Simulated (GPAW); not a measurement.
# Re chain with a Li atom on top of one atom: one junction, four ways to compute it

The conductance of a Re chain with a Li atom on top of one atom at zero bias, for electrons of each energy, on one geometry (GPAW), by PBE and DZP basis; PBE and SZP basis; PBE and SZ basis; revPBE and DZP basis. SZ, SZP and DZP are atomic-orbital bases of growing size. The atoms stand where they were built, without relaxation. Spin–orbit coupling is left out. Both spins are treated alike.

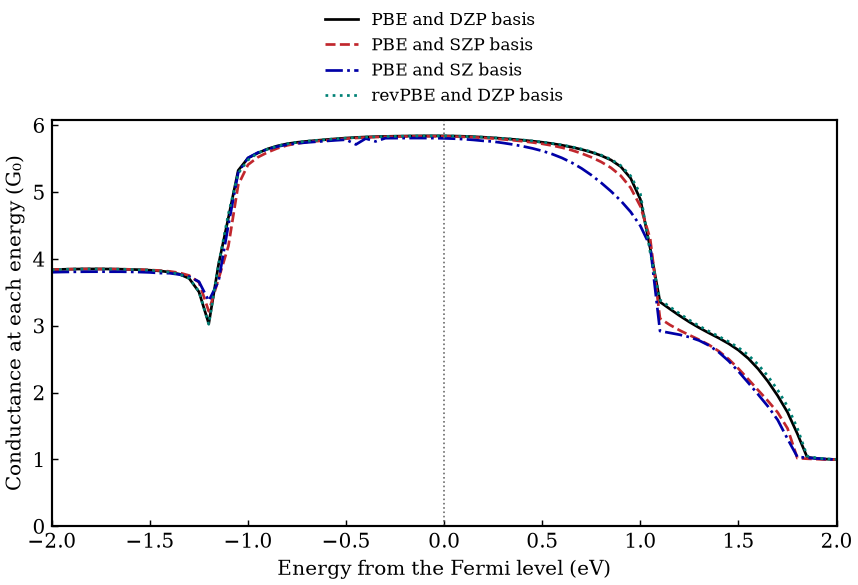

```
                 run  conductance at the Fermi level (G₀ = 2e²/h)
   PBE and DZP basis                                         5.84
   PBE and SZP basis                                         5.83
    PBE and SZ basis                                         5.81
revPBE and DZP basis                                         5.84
```

At the Fermi level the conductances lie within 1 % of each other. The largest difference from the first one anywhere in the window is 0.51 G₀. Peaks and dips narrower than the step between energies can be missed or misdrawn.

Measured cost of this study's runs, whether or not they are used above (GPAW, transmission, LiRe15, 16 atoms, k-mesh 1×1×3, transverse mesh 1×1), all on 1 thread of Arm Neoverse N1, shared host:

| level | basis | wall time |
| --- | --- | --- |
| PBE, LCAO | dzp | 5 min |
| PBE, LCAO | szp(dzp) | 3.1 min |
| PBE, LCAO | sz(dzp) | 2.2 min |
| revPBE, LCAO | dzp | 4.8 min |
